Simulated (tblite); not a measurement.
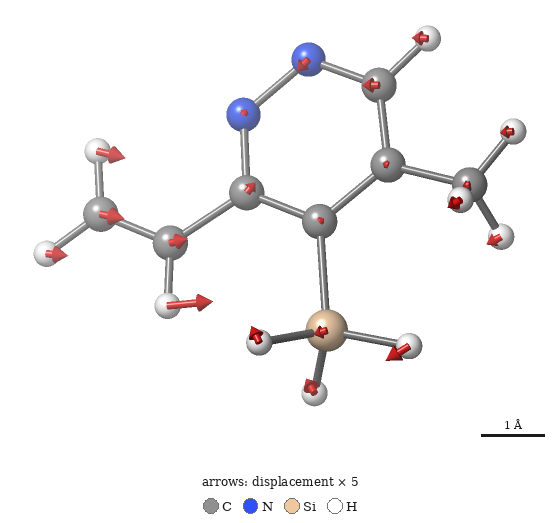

This is a relaxation of C$_{7}$H$_{10}$N$_{2}$Si. The starting structure is drawn; red arrows show the displacements, magnified 5 times. The two geometries are superimposed by the best rigid fit.

Style: ball-and-stick. Shown at a tilt.

Method: GFN2-xTB geometry optimisation, gas phase (tblite). 

Question: Which element moves most?

Answer: Hydrogen: up to 0.15 Å, against 0.09 Å for carbon.

Question: Describe the change and its energy.

Answer: After 37 geometry steps the energy has fallen by 0.300 eV. The atom that moves furthest after the best rigid fit is an H atom (0.15 Å). By element the largest moves are H 0.15 Å, C 0.09 Å, N 0.06 Å, Si 0.05 Å. Some distances before and after: N–N 1.366 → 1.292 Å, C–C 1.359 → 1.327 Å, C–N 1.346 → 1.317 Å, C–C 1.420 → 1.393 Å. Among the angles between lasting bonds that change: C–C–H 116.8° → 120.8°, H–Si–H 108.2° → 112.0°, C–C–H 119.3° → 116.2°. The run took 0.26 s on 1 thread of Arm Neoverse V2, with other jobs on the host.
